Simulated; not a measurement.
## Single-point calculation, with input and output: Ga₂AsN

The run: single-point calculation of Ga₂AsN (R3m, 4 atoms in the cell). Method and program: DFT, LDA, plane waves, PAW, no spin polarisation.

The structure was built on a prototype by a generator; it need not be a known phase. The geometry comes from this level: r2SCAN. It belongs to a series of runs on one base structure; here: drawn settings.

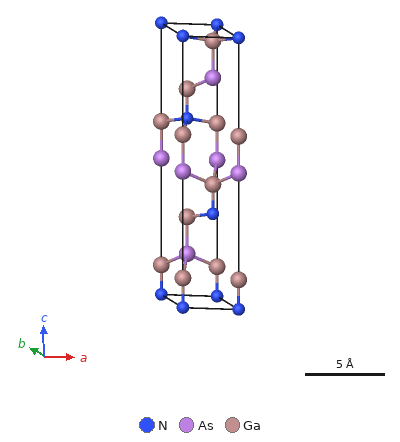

Fig. 1: The structure (ball-and-stick view of the cell 3 times as large as that of the calculation, set on its symmetry axes, seen slightly off an axis). An atom can appear more than once, as a periodic image. Near neighbours in the periodic cell (some may lie outside the picture): N has 4 Ga at 1.95 to 2.14 Å; As has 4 Ga at 2.33 to 2.44 Å; Ga has 1 As at 2.44 Å and 3 N at 2.14 Å; Ga has 3 As at 2.33 Å and 1 N at 1.95 Å.

## The input
```yaml
crystal:
  lattice:
    - [1.7964273742, 1.0371678281, 5.983281642]
    - [-1.7964273742, 1.0371678281, 5.983281642]
    - [0.0, -2.0743356561, 5.983281642]
  atoms:
    - { symbol: "N", position: [0.0008591723, 0.0008591723, 0.0008591723] }
    - { symbol: As, position: [0.5019512133, 0.5019512133, 0.5019512133] }
    - { symbol: Ga, position: [0.6378321106, 0.6378321106, 0.6378321106] }
    - { symbol: Ga, position: [0.1093575037, 0.1093575037, 0.1093575037] }
kpoints:
  mp_grid: { grid: [4, 4, 4] }
hamiltonian:
  xc: lda
scf:
  occupations: { method: fermi_dirac, width: 0.02 }
output:
  optics:
    e_range: [0, 30]
    de: 0.1
    sigma: 0.25
    scissors: 0
    scheme: fermi_dirac
    drude_damping: 0.1
    bands: { spectra_wanted_up_to: 30 }
    kdotp_interpolation: "off"
```

Launched with:
```bash
dft run input.yaml --threads 4 --pin off --max-ram 3686MiB --backend cpu --events-out ev --progress --plain --runs-dir out
```

## Output
```
basis.fft_grid_basis auto: the FFT boxes are laid along the combinations [[1, 0, -1], [0, 1, -1], [0, 0, 1]] of the cell's own vectors, 3.593, 3.593 and 6.333 Å long. The dense box has 25×25×45 points. Along the cell's own vectors, as sized, it would have 45×45×45, 3.24 times as many. Of the 6 symmetry operations that the crystal satisfies within crystal.symmetry.tolerance (time reversal apart; of a slab, those that keep its plane) the dense box along the cell's own vectors carries 6, and the one as laid loses 4 of those. basis.fft_grid_basis: typed keeps the cell's own vectors: state it where this run's energies or levels are differenced outside the engine with another run's, or held beside a run that keeps those vectors.
Engine: dft, aarch64-unknown-linux-gnu
Pseudopotentials: kind: paw
Pseudopotential: N, paw, valence charge 5, recommended cutoff 420 eV (normal), N.paw
Pseudopotential: As, paw, valence charge 15, recommended cutoff 420 eV (normal), As.paw
Pseudopotential: Ga, paw, valence charge 13, recommended cutoff 420 eV (normal), Ga.paw
Functional definition: SPW92
  exchange = slater_x
  correlation = pw_c
Crystal: 4 atoms, lattice volume = 66.888 Å³
Basis set: ecut = 420 eV, 1285 PW (Γ), FFT grids on a1−a3, a2−a3, a3
Bands: 28, of which v1, the nominal top of the filled ones, is band 23 counted from 1 (22 counted from 0)
Symmetry: 6 space group operations
Space group: R3m (ITA 160), of the structure as read, at distance tolerance 4.1e-5 Å
k-points: 13 of 64 (time reversal used)
Non-local potential: N, projectors of the file, l = 0: 2, l = 1: 2, l = 2: 1
Non-local potential: As, projectors of the file, l = 0: 2, l = 1: 2, l = 2: 3, l = 3: 1
Non-local potential: Ga, projectors of the file, l = 0: 2, l = 1: 2, l = 2: 3, l = 3: 1
PAW form: soft (Blöchl's): semilocal exchange-correlation on the pseudo side does not see the compensation charge
PAW frozen core: N, regenerated for the run's functional, and the local potential with it (the file was generated under x = pbe(κ = 0.804, μ = 0.2195149727645171), c = pbe(β = 0.06672455060314922))
PAW frozen core: As, regenerated for the run's functional, and the local potential with it (the file was generated under x = pbe(κ = 0.804, μ = 0.2195149727645171), c = pbe(β = 0.06672455060314922))
PAW frozen core: Ga, regenerated for the run's functional, and the local potential with it (the file was generated under x = pbe(κ = 0.804, μ = 0.2195149727645171), c = pbe(β = 0.06672455060314922))
PAW one-centre angular grid: N, 110 points (default); XC on 64 Gauss nodes
PAW one-centre angular grid: As, 590 points (default); XC on 64 Gauss nodes
PAW one-centre angular grid: Ga, 590 points (default); XC on 64 Gauss nodes
Initial density: superposition of atomic densities (neutral atoms: chi_scale 0, normalization atom), corrected by the library's trained network
Initial wavefunctions: pseudopotential atomic-orbital guess
Functional: x = slater, c = lda
SCF iter   1: F=—  HF=-12561.766501 eV  |F-HF|=—  |Δ(HF+E_count)|=         —  Δρ=1.18e-2  dr2=9.80e-2  ethr=1.77e-3  ⟨swp⟩=6.2  Hψ=1531  notcnv=0
preconditioner: auto → LDOS  [insulator: Δε(μ)=0.094 eV  Ē_g=15.098 eV  σ=0.020 eV  W_gap=0.56  n_scr=22 (ndim 8)  ℏωp=27.2 eV  f_vac=0.030  D(μ)=2.03/eV (n_scr^D=16)  ε∞_Penn≈4.3  β→1.0]
SCF iter   2: F=—  HF=-12561.761057 eV  |F-HF|=—  |Δ(HF+E_count)|=   5.44e-3  Δρ=1.03e-2  dr2=7.48e-2  ethr=2.13e-4  ⟨swp⟩=2.8  Hψ=782  notcnv=0  defer=8
SCF iter   3: F=—  HF=-12561.742534 eV  |F-HF|=—  |Δ(HF+E_count)|=   1.85e-2  Δρ=8.93e-4  dr2=4.13e-4  ethr=1.63e-4  ⟨swp⟩=2.1  Hψ=648  notcnv=0  defer=8
SCF iter   4: F=—  HF=-12561.742433 eV  |F-HF|=—  |Δ(HF+E_count)|=   1.01e-4  Δρ=3.10e-4  dr2=5.35e-5  ethr=8.97e-7  ⟨swp⟩=2.0  Hψ=594  notcnv=0  defer=8
SCF iter   5: F=—  HF=-12561.742397 eV  |F-HF|=—  |Δ(HF+E_count)|=   3.59e-5  Δρ=7.01e-5  dr2=4.09e-6  ethr=1.16e-7  ⟨swp⟩=2.0  Hψ=591  notcnv=0  defer=8
SCF iter   6: F=—  HF=-12561.742400 eV  |F-HF|=—  |Δ(HF+E_count)|=   2.87e-6  Δρ=2.27e-5  dr2=3.95e-7  ethr=8.89e-9  ⟨swp⟩=2.1  Hψ=524  notcnv=0  defer=8
SCF iter   7: F=—  HF=-12561.742400 eV  |F-HF|=—  |Δ(HF+E_count)|=   2.53e-8  Δρ=5.19e-6  dr2=1.73e-8  ethr=8.59e-10  ⟨swp⟩=2.5  Hψ=578  notcnv=0  defer=8
SCF iter   8: F=—  HF=-12561.742400 eV  |F-HF|=—  |Δ(HF+E_count)|=   4.88e-9  Δρ=2.07e-6  dr2=2.29e-9  ethr=3.77e-11  ⟨swp⟩=2.0  Hψ=578  notcnv=0  defer=8
SCF iter   9: F=—  HF=-12561.742400 eV  |F-HF|=—  |Δ(HF+E_count)|=  7.33e-10  Δρ=8.82e-7  dr2=4.84e-10  ethr=4.97e-12  ⟨swp⟩=2.0  Hψ=591  notcnv=0  defer=8
SCF iter  10: F=—  HF=-12561.742400 eV  |F-HF|=—  |Δ(HF+E_count)|=  7.82e-11  Δρ=2.88e-7  dr2=5.46e-11  ethr=1.05e-12  ⟨swp⟩=2.0  Hψ=591  notcnv=0  defer=8
SCF iter  11: F=-12561.742400 eV  HF=-12561.742400 eV  |F-HF|=1.09e-11  |Δ(HF+E_count)|=    0.00e0  Δρ=1.11e-7  dr2=9.39e-12  ethr=1.00e-12  ⟨swp⟩=5.4  Hψ=1120  notcnv=0
SCF 1 converged in 11 iterations: F = -12561.742400 eV  dr2 = 9.39e-12
  greatest PAW one-centre occupation: 0.999 electrons in one spin orbital (limit 2), on the As atom at site 1 (counted from 0), in its partial waves of l = 2
```

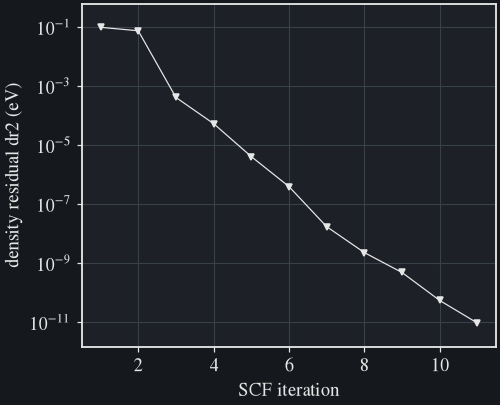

Fig. 2: Convergence of the self-consistent field: density residual dr2 against the SCF iteration. The residual falls at every step.

```
NSCF: frozen V_eff on 13 k-points
SCF converged after 11 iterations
Free energy (F): -12561.742400 eV
Harris-Foulkes:  -12561.742400 eV  (|F-HF|=1.09e-11)
Internal energy: -12561.739933 eV  (E = F + TS)
E sigma→0 (E₀):  -12561.741166 eV
Entropy (-TS):   -0.002467 eV (-0.617 meV/atom)
Fermi energy:    9.747656 eV
--- Per-component energies (eV) ---
  E_band       = -329.856494
  E_kinetic    = 464.128836
  E_local      = -5864.885073  (includes V_loc(G=0)·N_el)
  E_nonlocal   = 238.064116
  E_hartree    = 2865.482588
  E_xc         = -275.302163
  E_vxc        = -271.941231  (∫ρ·V_xc dr)
  E_paw        = -5700.236992  (= ΣΔE_a)
  E_vpaw       = -626.188181  (= ΣTr[D̂ρ^β])
  E_aug_tail   = -0.000145  (compensation charges beyond the density's cutoff)
  E_ewald      = -4294.603333
  E_core_change = 5.612234  (= ΣΔE_core)
  E_smearing   = -0.002467  (= −TS)
  E_closure    = -0.000000  (closes the sum)
  Σ components = -12561.742400   (vs F -12561.742400, Δ=0.00e0)
--- Band table (eV; the first three rows and the last of 13) ---
  k-point 0: bands = ["-25.9943", "-25.9861", "-25.9861", "-25.9592", "-25.9592", "-6.7828", "-6.1023", "-6.1023", "-6.0703", "-6.0314", "-6.0314", "-5.7619", "-5.7619", "-5.6336", "-5.6336", "-5.4029", "-3.1277", "1.6005", "6.6285", "6.6285", "7.6972", "8.0159", "9.8461", "9.8461", "12.7624", "14.5382", "14.5382", "14.5639"]
  k-point 1: bands = ["-25.9929", "-25.9870", "-25.9860", "-25.9592", "-25.9567", "-6.7521", "-6.1547", "-6.0808", "-6.0465", "-6.0142", "-5.9158", "-5.8382", "-5.7327", "-5.6639", "-5.6363", "-4.8997", "-2.5446", "2.1663", "4.2339", "5.8229", "6.1087", "7.1713", "8.5875", "10.2719", "12.7054", "13.2206", "14.5692", "15.6102"]
  k-point 2: bands = ["-25.9917", "-25.9877", "-25.9859", "-25.9592", "-25.9541", "-6.7513", "-6.1438", "-6.0724", "-6.0598", "-5.9829", "-5.9173", "-5.8204", "-5.7095", "-5.6862", "-5.6325", "-4.1848", "-1.7035", "2.1290", "2.7478", "4.9721", "5.3289", "5.6697", "7.7554", "11.0347", "12.5126", "12.5536", "13.7251", "16.0308"]
  k-point 12: bands = ["-25.9942", "-25.9861", "-25.9861", "-25.9592", "-25.9592", "-6.7701", "-6.0999", "-6.0999", "-6.0422", "-6.0295", "-6.0295", "-5.7654", "-5.7654", "-5.6348", "-5.6348", "-5.1567", "-3.8265", "3.8930", "4.3432", "6.6664", "6.6664", "9.5895", "9.6644", "9.6644", "12.9294", "13.0964", "14.8251", "14.8251"]
```

## File optics_head.txt
```
# E[eV]	eps2_interband_xx	eps2_interband_yy	eps2_interband_zz	eps2_interband_xy	eps2_interband_xz	eps2_interband_yz	eps1_interband_xx	eps1_interband_yy	eps1_interband_zz	eps1_interband_xy	eps1_interband_xz	eps1_interband_yz	eps2_xx	eps2_yy	eps2_zz	eps2_xy	eps2_xz	eps2_yz	eps1_xx	eps1_yy	eps1_zz	eps1
# format = dft-optics/6
# intraband_term = drude
# n_periodic_directions = 3
# eps1_interband_at_0(xx yy zz xy xz yz) = 16.346036 16.346036 11.290287 0.000000 0.000000 -0.000000
# eps1_interband_at_0_completed(xx yy zz) = 16.395391 16.395391 11.339788
# k_sum = mesh_points (output.optics.kdotp_interpolation: off)
# f_sum_interband_n_eff(xx yy zz) = 22.826987 22.826987 21.549472
# f_sum_interband_n_eff_momentum_only(xx yy zz) = 18.988735 18.988735 17.797721
# fermi_ev = 9.747656
# fermi_mp_grid = 4 4 4
# fermi_mp_shift = 0 0 0
# occupation_method = fermi_dirac
# smearing_width_ev = 2e-2
# intraband_participation_number = 2.010429 of 64 mesh points
# drude_damping_ev = 1e-1
# drude_plasma_energy_squared_ev2(xx yy zz xy xz yz) = 0.377258 0.377258 1.222968 0.000000 0.000000 0.000000
# drude_plasma_energy_ev(xx yy zz) = 0.614214 0.614214 1.105879
# intraband_mesh_error_estimate(xx yy zz lowest highest) = -0.893410 -0.893410 -0.541231 -0.893410 -0.541231
# f_sum_intraband_n_eff(xx yy zz) = 0.018301 0.018301 0.059327
# unresolved_interband_energy_squared_ev2(xx yy zz xy xz yz) = 0.376006 0.376006 -0.000000 0.000000 0.000000 -0.000000
# f_sum_unresolved_interband_n_eff(xx yy zz) = 0.018240 0.018240 -0.000000
# f_sum_n_eff(xx yy zz) = 22.863529 22.863529 21.608798 of n_electrons = 46.000000
# loss_f_sum_n_eff(xx yy zz) = 22.863501 22.863501 21.608754
# perfect_screening_sum(xx yy zz) = 1.000000 1.000000 1.000000
# perfect_screening_sum_on_rows(xx yy zz) = 1.002361 1.002361 1.001015
# perfect_screening_limit(xx yy zz) = 1.000000 1.000000 1.000000
# the maxima of the summed bands' own loss function (the loss_summed_bands columns) are measured between the rows too: peak_sampling_summed_bands says what part of their heights the rows count for, and missed_extrema_summed_bands lists those of which they count for under four fifths, the half width
# peak_sampling_summed_bands_xx(least_part_sampled least_sampled_at_ev n_extrema n_missed) = 9.735476e-1 0.2086058605838994 10 0
# peak_sampling_summed_bands_yy(least_part_sampled least_sampled_at_ev n_extrema n_missed) = 9.735476e-1 0.20860586058389927 10 0
# peak_sampling_summed_bands_zz(least_part_sampled least_sampled_at_ev n_extrema n_missed) = 8.136506e-1 0.3236995629048604 12 0
# peak_sampling_completed and missed_extrema_completed say the same of the loss function that is bounded in the bands left out (the loss_completed columns), of its maxima between two points that are bounded alone
# peak_sampling_completed_xx(least_part_sampled least_sampled_at_ev n_extrema n_missed) = 9.754739e-1 0.20827727434522136 12 0
# peak_sampling_completed_yy(least_part_sampled least_sampled_at_ev n_extrema n_missed) = 9.754739e-1 0.20827727434522136 12 0
# peak_sampling_completed_zz(least_part_sampled least_sampled_at_ev n_extrema n_missed) = 8.227186e-1 0.3229893847347337 11 0
# n_bands = 82
# n_bands_set_by = photon_energy
# the loss_summed_bands columns' heights are not shown to be converged in n_bands (drawn for output.optics.bands)
# valid_up_to_ev = 41.603776
# evaluated_top_ev = 89.500000
# all_electron_strengths = true
# band_completion = completed
# the eps1, eps2 and loss_summed_bands columns, and eps_inf_summed_bands or eps1_interband_at_0, are the summed bands' own on every row. eps_inf is eps_inf_completed where that is given along all three axes. loss_summed_bands is the loss function of that eps1 and eps2 (beside carriers the total's).
# response = whole
# tolerance = 0.01
# method = lanczos_chains
# lanczos_steps = 5
# chains_run = together
# ended_by = wanted_rows_settled
# boundable_up_to_ev = 42.353766
# wanted_up_to_ev = 30.000000
# the run works to bound the rows up to wanted_up_to_ev and no higher ones, so that a peak of the completed columns over that energy may read nan with no warning: a higher spectra_wanted_up_to under output.optics.bands (a deck at auto types it in the place of auto) has the run work for it too
# bound_at_0(xx yy zz) = bounded bounded bounded
# rows_by_bound_xx(bounded bounds_too_wide limited_by_band_error limited_by_mesh_spread above_boundable_range not_finite) = 300 0 0 0 0 0
# rows_by_bound_yy(bounded bounds_too_wide limited_by_band_error limited_by_mesh_spread above_boundable_range not_finite) = 300 0 0 0 0 0
# rows_by_bound_zz(bounded bounds_too_wide limited_by_band_error limited_by_mesh_spread above_boundable_range not_finite) = 300 0 0 0 0 0
# bounded_ranges_ev_xx = 0.100000-30.000000
# bounded_ranges_ev_yy = 0.100000-30.000000
# bounded_ranges_ev_zz = 0.100000-30.000000
```

## Summary

```tsv
quantity	value
outcome	converged
space group (tolerance 0.01 Å)	R3m (160)
electrons treated	46
free energy	−12561.7424 eV
Fermi energy	9.748 eV
band gap	none (metallic)
hardware	4 threads of Arm Neoverse V2, 24 GiB of memory available, shared host
wall time	4.9 s (CPU time 16 s)
peak memory	0.49 GiB
```

## Remarks

Settings chosen away from the usual ones: drawn settings. The program warns: the optical spectrum is taken on partly filled bands. The k-point mesh is coarse for a cell of this size, so the results may not be converged.
